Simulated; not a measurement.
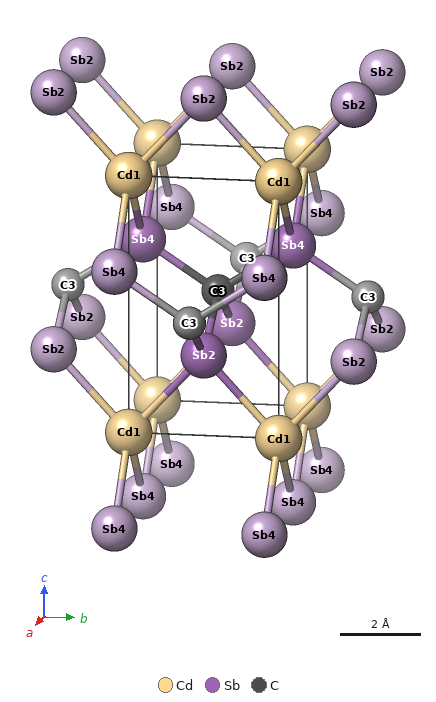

The structure as given in the input (ball-and-stick view of the cell of the calculation, seen slightly off an axis; neighbours outside the cell are drawn fainter; atoms are numbered from 1 in the order of the input). An atom can appear more than once, as a periodic image. Near neighbours in the periodic cell (some may lie outside the picture): Cd has 4 Sb at 2.81 Å; Sb has 2 C at 2.29 Å and 2 Cd at 2.81 Å; C has 4 Sb at 2.29 Å.

## Run report: CdSb2C, single-point calculation

CdSb2C (4 atoms in the cell), computed with DFT, r2SCAN, plane waves, PAW, no spin polarisation.

The structure was built on a prototype by a generator; it need not be a known phase. The geometry comes from this level: r2SCAN. It belongs to a series of runs on one base structure; here: drawn settings. Figures and captions count atoms from 1; the log counts them from 0 in places.

## Input file
```yaml
crystal:
  lattice:
    - [3.8334338938, 0.0, 0.0]
    - [0.0, 3.8334338938, 0.0]
    - [0.0, 0.0, 6.6035399915]
  atoms:
    - { symbol: Cd, position: [0.0, 0.0, 0.0] }
    - { symbol: Sb, position: [0.0, 0.5, 0.311403771] }
    - { symbol: C, position: [0.5, 0.5, 0.5] }
    - { symbol: Sb, position: [0.5, 0.0, 0.688596229] }
kpoints:
  mp_grid: { grid: [4, 4, 2] }
hamiltonian:
  xc: r2scan
scf:
  occupations: { method: fermi_dirac, width: 0.02 }
output:
  optics:
    e_range: [2, 10]
    de: 0.05
    sigma: 0.03
    scissors: 0
    scheme: fermi_dirac
    drude_damping: 0.02
    bands: scf
```

Machine: 4 threads of Arm Neoverse V1, 24 GiB of memory available, shared host.

Run as:
```bash
dft run input.yaml --threads 4 --pin off --max-ram 3686MiB --backend cpu --events-out ev --progress --plain --runs-dir out
```

## Log
```
Engine: dft, aarch64-unknown-linux-gnu
Pseudopotentials: kind: paw
Pseudopotential: Cd, paw, valence charge 20, recommended cutoff 500 eV (meta_gga), Cd.paw
Pseudopotential: Sb, paw, valence charge 15, recommended cutoff 500 eV (meta_gga), Sb.paw
Pseudopotential: C, paw, valence charge 4, recommended cutoff 500 eV (meta_gga), C.paw
Functional definition: r2SCAN
  parameter k0 = 0.174
  parameter k1 = 0.065
  parameter a1 = 4.9479
  exchange = r2scan_x(k0 = k0, k1 = k1, a1 = a1)
  correlation = r2scan_c
Crystal: 4 atoms, lattice volume = 97.040 Å³
Basis set: ecut = 500 eV, 2433 PW (Γ), exchange–correlation on 120×120×200 points (64 copies of the dense FFT grid, shifted against one another)
Bands: 33, of which v1, the nominal top of the filled ones, is band 27 counted from 1 (26 counted from 0)
Symmetry: 8 space group operations
Space group: P-4m2 (ITA 115), of the structure as read, at distance tolerance 4.6e-5 Å
k-points: 12 of 32
Non-local potential: Cd, projectors of the file, l = 0: 3, l = 1: 2, l = 2: 2, l = 3: 1
Non-local potential: Sb, projectors of the file, l = 0: 2, l = 1: 2, l = 2: 2, l = 3: 2
Non-local potential: C, projectors of the file, l = 0: 2, l = 1: 2, l = 2: 1
PAW form: soft (Blöchl's): semilocal exchange-correlation on the pseudo side does not see the compensation charge
PAW frozen core: Cd, regenerated for the run's functional (the file was generated under x = pbe(κ = 0.804, μ = 0.2195149727645171), c = pbe(β = 0.06672455060314922))
PAW frozen core: Sb, regenerated for the run's functional (the file was generated under x = pbe(κ = 0.804, μ = 0.2195149727645171), c = pbe(β = 0.06672455060314922))
PAW frozen core: C, regenerated for the run's functional (the file was generated under x = pbe(κ = 0.804, μ = 0.2195149727645171), c = pbe(β = 0.06672455060314922))
PAW one-centre angular grid: Cd, 590 points (default); XC on 160 Gauss nodes
PAW one-centre angular grid: Sb, 590 points (default); XC on 160 Gauss nodes
PAW one-centre angular grid: C, 302 points (default); XC on 239 of its mesh's 2573 points in the sphere
Initial density: superposition of atomic densities (neutral atoms: chi_scale 0, normalization atom), corrected by the library's trained network
Initial wavefunctions: pseudopotential atomic-orbital guess
Functional: x = r2scan, c = r2scan; τ floored in thin density (d = 2e-4 eV/Å³)
SCF iter   1: F=—  HF=-21514.979793 eV  |F-HF|=—  |Δ(HF+E_count)|=         —  Δρ=7.28e-3  dr2=3.61e-2  dr2_τ=3.80e-2  ethr=1.77e-3  ⟨swp⟩=6.8  Hψ=1730  notcnv=0
preconditioner: auto → LDOS  [metal: Δε(μ)=0.115 eV  Ē_g=10.620 eV  σ=0.020 eV  W_gap=0.50  n_scr=20 (ndim 8)  ℏωp=19.2 eV  f_vac=0.032  D(μ)=1.59/eV (n_scr^D=6)  β→1.0]
SCF iter   2: F=—  HF=-21515.001149 eV  |F-HF|=—  |Δ(HF+E_count)|=   2.14e-2  Δρ=3.52e-3  dr2=1.26e-2  dr2_τ=8.04e-4  ethr=6.69e-5  ⟨swp⟩=3.0  Hψ=884  notcnv=0  defer=11
SCF iter   3: F=—  HF=-21514.998086 eV  |F-HF|=—  |Δ(HF+E_count)|=   3.06e-3  Δρ=1.44e-3  dr2=1.63e-3  dr2_τ=1.09e-4  ethr=2.34e-5  ⟨swp⟩=2.8  Hψ=782  notcnv=0  defer=11
SCF iter   4: F=—  HF=-21514.997683 eV  |F-HF|=—  |Δ(HF+E_count)|=   4.03e-4  Δρ=3.62e-4  dr2=1.25e-4  dr2_τ=1.28e-5  ethr=3.03e-6  ⟨swp⟩=2.0  Hψ=749  notcnv=0  defer=11
SCF iter   5: F=—  HF=-21514.997659 eV  |F-HF|=—  |Δ(HF+E_count)|=   2.38e-5  Δρ=7.47e-5  dr2=5.68e-6  dr2_τ=1.67e-7  ethr=2.31e-7  ⟨swp⟩=2.3  Hψ=594  notcnv=0  defer=11
SCF iter   6: F=—  HF=-21514.997660 eV  |F-HF|=—  |Δ(HF+E_count)|=   4.85e-7  Δρ=2.83e-5  dr2=8.00e-7  dr2_τ=6.32e-8  ethr=1.05e-8  ⟨swp⟩=2.4  Hψ=633  notcnv=0  defer=11
SCF iter   7: F=—  HF=-21514.997657 eV  |F-HF|=—  |Δ(HF+E_count)|=   2.25e-6  Δρ=4.64e-6  dr2=1.77e-8  dr2_τ=8.28e-10  ethr=1.48e-9  ⟨swp⟩=2.0  Hψ=662  notcnv=0  defer=11
SCF iter   8: F=—  HF=-21514.997657 eV  |F-HF|=—  |Δ(HF+E_count)|=   2.37e-8  Δρ=1.03e-6  dr2=8.97e-10  dr2_τ=7.32e-11  ethr=3.28e-11  ⟨swp⟩=2.0  Hψ=543  notcnv=0  defer=11
SCF iter   9: F=—  HF=-21514.997657 eV  |F-HF|=—  |Δ(HF+E_count)|=   1.04e-9  Δρ=2.54e-7  dr2=3.85e-11  dr2_τ=1.87e-12  ethr=1.66e-12  ⟨swp⟩=2.0  Hψ=662  notcnv=0  defer=11
SCF iter  10: F=-21514.997657 eV  HF=-21514.997657 eV  |F-HF|=7.28e-12  |Δ(HF+E_count)|=  5.09e-11  Δρ=5.06e-8  dr2=3.17e-12  dr2_τ=8.81e-14  ethr=1.00e-12  ⟨swp⟩=6.9  Hψ=1224  notcnv=0
SCF 1 converged in 10 iterations: F = -21514.997657 eV  dr2 = 3.17e-12
  greatest PAW one-centre occupation: 1.001 electrons in one spin orbital (limit 2), on the Cd atom at site 0 (counted from 0), in its partial waves of l = 0
```

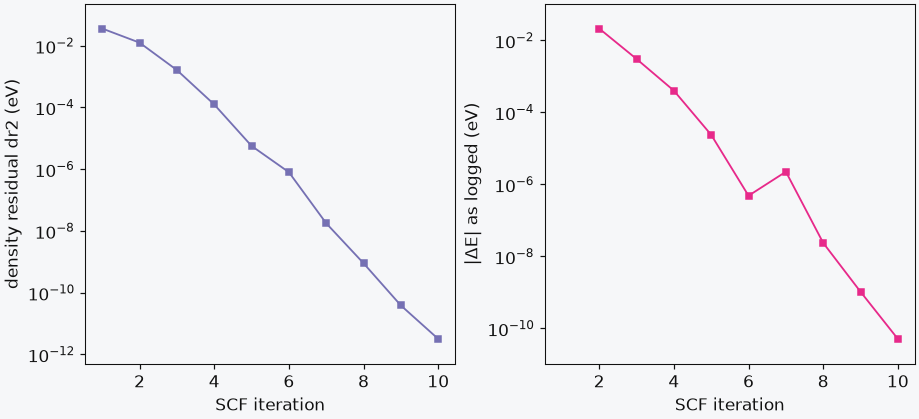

Convergence of the self-consistent field: density residual dr2 and size of the energy change against the SCF iteration. The residual falls at every step.

```
Optics k sum: 0 of 12 k-points
Optics k sum: 1 of 12 k-points
Optics k sum: 2 of 12 k-points
Optics k sum: 3 of 12 k-points
Optics k sum: 4 of 12 k-points
Optics k sum: 5 of 12 k-points
Optics k sum: 6 of 12 k-points
Optics k sum: 7 of 12 k-points
Optics k sum: 8 of 12 k-points
Optics k sum: 9 of 12 k-points
Optics k sum: 10 of 12 k-points
Optics k sum: 11 of 12 k-points
Optics k sum: 12 of 12 k-points
Optics k sum: 0 of 12 k-points
Optics k sum: 1 of 12 k-points
Optics k sum: 2 of 12 k-points
Optics k sum: 3 of 12 k-points
Optics k sum: 4 of 12 k-points
Optics k sum: 5 of 12 k-points
Optics k sum: 6 of 12 k-points
Optics k sum: 7 of 12 k-points
Optics k sum: 8 of 12 k-points
Optics k sum: 9 of 12 k-points
Optics k sum: 10 of 12 k-points
Optics k sum: 11 of 12 k-points
Optics k sum: 12 of 12 k-points
Optics k sum: 0 of 12 k-points
Optics k sum: 1 of 12 k-points
Optics k sum: 2 of 12 k-points
Optics k sum: 3 of 12 k-points
Optics k sum: 4 of 12 k-points
Optics k sum: 5 of 12 k-points
Optics k sum: 6 of 12 k-points
Optics k sum: 7 of 12 k-points
Optics k sum: 8 of 12 k-points
Optics k sum: 9 of 12 k-points
Optics k sum: 10 of 12 k-points
Optics k sum: 11 of 12 k-points
Optics k sum: 12 of 12 k-points
Optics k sum: 0 of 12 k-points
Optics k sum: 1 of 12 k-points
Optics k sum: 2 of 12 k-points
Optics k sum: 3 of 12 k-points
Optics k sum: 4 of 12 k-points
Optics k sum: 5 of 12 k-points
Optics k sum: 6 of 12 k-points
Optics k sum: 7 of 12 k-points
Optics k sum: 8 of 12 k-points
Optics k sum: 9 of 12 k-points
Optics k sum: 10 of 12 k-points
Optics k sum: 11 of 12 k-points
Optics k sum: 12 of 12 k-points
Optics k sum: 0 of 12 k-points
Optics k sum: 1 of 12 k-points
Optics k sum: 2 of 12 k-points
Optics k sum: 3 of 12 k-points
Optics k sum: 4 of 12 k-points
Optics k sum: 5 of 12 k-points
Optics k sum: 6 of 12 k-points
Optics k sum: 7 of 12 k-points
Optics k sum: 8 of 12 k-points
Optics k sum: 9 of 12 k-points
Optics k sum: 10 of 12 k-points
Optics k sum: 11 of 12 k-points
Optics k sum: 12 of 12 k-points
SCF converged after 10 iterations
Free energy (F): -21514.997657 eV
Harris-Foulkes:  -21514.997657 eV  (|F-HF|=7.28e-12)
Internal energy: -21514.995817 eV  (E = F + TS)
E sigma→0 (E₀):  -21514.996737 eV
Entropy (-TS):   -0.001840 eV (-0.460 meV/atom)
Fermi energy:    10.498428 eV
--- Per-component energies (eV) ---
  E_band       = -868.836984
  E_kinetic    = 999.784500
  E_local      = -7110.697870  (includes V_loc(G=0)·N_el)
  E_nonlocal   = 787.814068
  E_hartree    = 3257.198398
  E_xc         = -468.476995
  E_vxc        = -514.474105  (∫ρ·V_xc dr)
  E_paw        = -13409.873543  (= ΣΔE_a)
  E_vpaw       = -1580.413970  (= ΣTr[D̂ρ^β])
  E_aug_tail   = 0.000007  (compensation charges beyond the density's cutoff)
  E_vtau       = 34.753499  (kinetic-family band-sum trace: ∫τ·v_τ [+ j·A + Jᵃ·Aᵃ] dr)
  E_ewald      = -5571.166912
  E_core_change = 0.422530  (= ΣΔE_core)
  E_smearing   = -0.001840  (= −TS)
  E_closure    = 0.000000  (closes the sum)
  Σ components = -21514.997657   (vs F -21514.997657, Δ=0.00e0)
--- Band table (eV; the first three rows and the last of 12) ---
  k-point 0: bands = ["-96.2350", "-56.3839", "-56.3839", "-56.3487", "-20.3256", "-20.3127", "-20.2816", "-20.2810", "-20.2810", "-20.2707", "-20.2330", "-20.2330", "-20.2248", "-20.2176", "-4.4903", "-0.6692", "0.3154", "0.3154", "0.3210", "0.4940", "0.5858", "1.6400", "5.9780", "5.9780", "7.9592", "8.6434", "10.7118", "11.3013", "11.3013", "12.8639", "13.2272", "13.2272", "14.7514"]
  k-point 1: bands = ["-96.2350", "-56.3839", "-56.3839", "-56.3487", "-20.3249", "-20.3134", "-20.2814", "-20.2811", "-20.2811", "-20.2708", "-20.2329", "-20.2329", "-20.2252", "-20.2173", "-4.4105", "-1.0640", "0.0582", "0.3084", "0.3084", "0.4006", "0.4940", "3.4346", "5.7591", "6.0907", "6.0907", "9.5688", "10.4003", "10.4984", "10.4984", "14.6002", "14.6209", "14.6209", "14.8420"]
  k-point 2: bands = ["-96.2350", "-56.3844", "-56.3839", "-56.3487", "-20.3178", "-20.3043", "-20.2878", "-20.2832", "-20.2802", "-20.2695", "-20.2373", "-20.2333", "-20.2214", "-20.2143", "-4.0172", "-0.6819", "0.1723", "0.2785", "0.3242", "0.4535", "0.7596", "1.8813", "4.5341", "6.2738", "7.2323", "8.1804", "9.6469", "11.1465", "12.1161", "12.4917", "13.7075", "14.1964", "15.5718"]
  k-point 11: bands = ["-96.2350", "-56.3849", "-56.3849", "-56.3485", "-20.3102", "-20.2875", "-20.2875", "-20.2833", "-20.2833", "-20.2639", "-20.2520", "-20.2287", "-20.2084", "-20.2084", "-1.8835", "-0.6078", "-0.6078", "0.2788", "0.3636", "0.5422", "1.1284", "1.1284", "5.1146", "5.7775", "6.0031", "6.2198", "6.2198", "12.1064", "12.9796", "12.9796", "13.1711", "13.8964", "14.6805"]
```

## File optics_head.txt
```
# E[eV]	eps2_interband_xx	eps2_interband_yy	eps2_interband_zz	eps2_interband_xy	eps2_interband_xz	eps2_interband_yz	eps1_interband_xx	eps1_interband_yy	eps1_interband_zz	eps1_interband_xy	eps1_interband_xz	eps1_interband_yz	eps2_xx	eps2_yy	eps2_zz	eps2_xy	eps2_xz	eps2_yz	eps1_xx	eps1_yy	eps1_zz	eps1
# format = dft-optics/6
# intraband_term = drude
# n_periodic_directions = 3
# eps1_interband_at_0(xx yy zz xy xz yz) = 326.303549 326.303549 85.344394 0.000000 0.000000 0.000000
# k_sum = mesh_cells
# eps2_relative_error = 0.0150
# drude_weight_relative_error = 0.1387
# eps1_interband_at_0_relative_error = 0.0500
# f_sum_interband_n_eff(xx yy zz) = 12.996786 12.996786 14.733271
# f_sum_interband_n_eff_momentum_only(xx yy zz) = 10.176506 10.176506 11.099009
# fermi_ev = 10.259702
# fermi_mp_grid = 4 4 2
# fermi_mp_shift = 0 0 0
# occupation_method = fermi_dirac
# smearing_width_ev = 2e-2
# drude_damping_ev = 2e-2
# drude_plasma_energy_squared_ev2(xx yy zz xy xz yz) = 16.458467 16.458467 4.888879 0.000000 0.000000 0.000000
# drude_plasma_energy_ev(xx yy zz) = 4.056904 4.056904 2.211081
# f_sum_intraband_n_eff(xx yy zz) = 1.158317 1.158317 0.344071
# unresolved_interband_energy_squared_ev2(xx yy zz xy xz yz) = 0.000000 0.000000 0.000000 0.000000 0.000000 0.000000
# f_sum_unresolved_interband_n_eff(xx yy zz) = 0.000000 0.000000 0.000000
# f_sum_n_eff(xx yy zz) = 14.155103 14.155103 15.077342 of n_electrons = 54.000000
# loss_f_sum_n_eff(xx yy zz) = 14.152109 14.152109 15.071668
# perfect_screening_sum(xx yy zz) = 1.000000 1.000000 1.000000
# perfect_screening_sum_on_rows(xx yy zz) = 0.999994 0.999994 1.000009
# perfect_screening_limit(xx yy zz) = 1.000000 1.000000 1.000000
# the maxima of the summed bands' own loss function (the loss_summed_bands columns) are measured between the rows too: peak_sampling_summed_bands says what part of their heights the rows count for, and missed_extrema_summed_bands lists those of which they count for under four fifths, the half width
# peak_sampling_summed_bands_xx(least_part_sampled least_sampled_at_ev n_extrema n_missed) = 9.956050e-1 7.521385359662592 17 0
# peak_sampling_summed_bands_yy(least_part_sampled least_sampled_at_ev n_extrema n_missed) = 9.956050e-1 7.521385359662587 17 0
# peak_sampling_summed_bands_zz(least_part_sampled least_sampled_at_ev n_extrema n_missed) = 9.953918e-1 7.522734652640833 14 0
# n_bands = 33
# the loss_summed_bands columns' heights are not shown to be converged in n_bands (the SCF's count)
# valid_up_to_ev = 4.043686
# loss_band_truncation_warned_of = loss_summed_bands_xx loss_summed_bands_yy loss_summed_bands_zz
# evaluated_top_ev = 113.400000
# all_electron_strengths = true
```

## Summary

| quantity | value |
| --- | --- |
| outcome | converged |
| space group (tolerance 0.01 Å) | P-4m2 (115) |
| electrons treated | 54 |
| free energy | −21514.9977 eV |
| Fermi energy | 10.498 eV |
| band gap | none (metallic) |
| wall time | 52 s (CPU time 3.3 min) |
| peak memory | 0.93 GiB |

Settings chosen away from the usual ones: drawn settings. The program warns: the optical spectrum is taken on partly filled bands.
